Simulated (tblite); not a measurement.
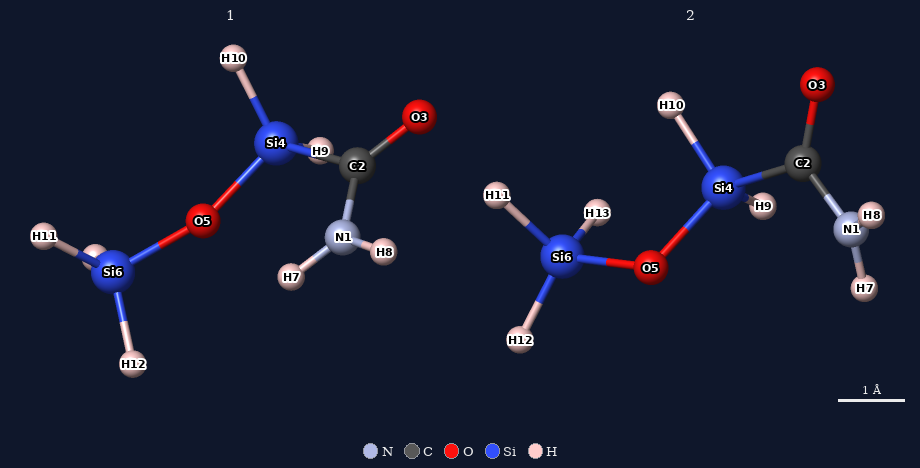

Two geometries of CH₇NO₂Si₂, drawn at one scale. One is the start of a relaxation, the other its converged end. A ball-and-stick model, seen at a tilt.

Computed with tblite 0.8.0, GFN2-xTB geometry optimisation, gas phase. 

Which geometry has the lower energy?

Structure 1 is the relaxed one. The atom that moves furthest after the best rigid fit is H7 (1.75 Å). Largest moves by element: H 1.75 Å, O 1.09 Å, N 0.75 Å, Si 0.73 Å, C 0.24 Å. Some distances before and after: Si4–Si6 2.735 → 3.176 Å, O5–Si6 1.727 → 1.626 Å, C2–Si4 1.826 → 1.917 Å, Si4–O5 1.700 → 1.626 Å. Among the angles between lasting bonds that change: Si4–O5–Si6 105.9° → 155.2°, O5–Si6–H12 112.2° → 103.5°, C2–Si4–O5 112.6° → 105.1°. Among other motions, groups turn about C2–Si4 by about 45°, N1–C2 by about 30°. The energy falls by 31.5 kcal/mol in 135 geometry steps. Cost: 1.3 s on 1 thread of Arm Neoverse N1, on a shared host.
